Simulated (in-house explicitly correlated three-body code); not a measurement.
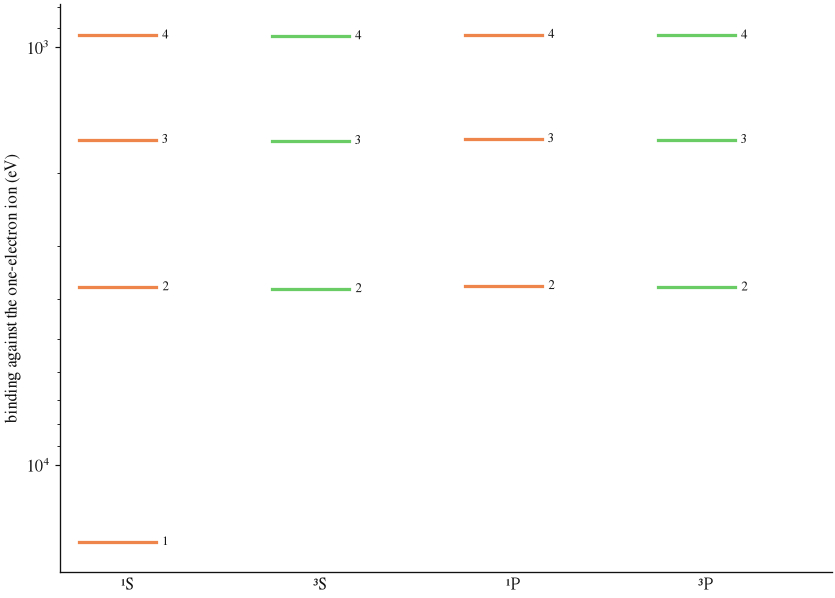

Two electrons around a point charge Z = 34.149. Computed variationally in 260 exponentially correlated functions with an in-house code, non-relativistic, converged to about 10⁻⁸ of the energy. The plot shows the bound S and P states that converged, by term and principal number n, on a logarithmic scale of binding.

Describe the level scheme.

The ground state is bound by 15.29 keV. The n = 2 states drawn run, from the deepest, 2 ³S (3793 eV), 2 ³P (3759 eV), 2 ¹S (3754 eV), 2 ¹P (3729 eV). Exchange puts 2 ³S below 2 ¹S by 39.0 eV and 2 ³P below 2 ¹P by 29.5 eV. Quantum defects n − (Z − 1)/√(2 E(binding)): 2 ³S 0.015, 2 ³P 0.006, 2 ¹S 0.004, 2 ¹P −0.002.

Cost: the run behind this needed 72 s on one thread of Arm Neoverse N1. The host was shared with other jobs, which can slow a run.
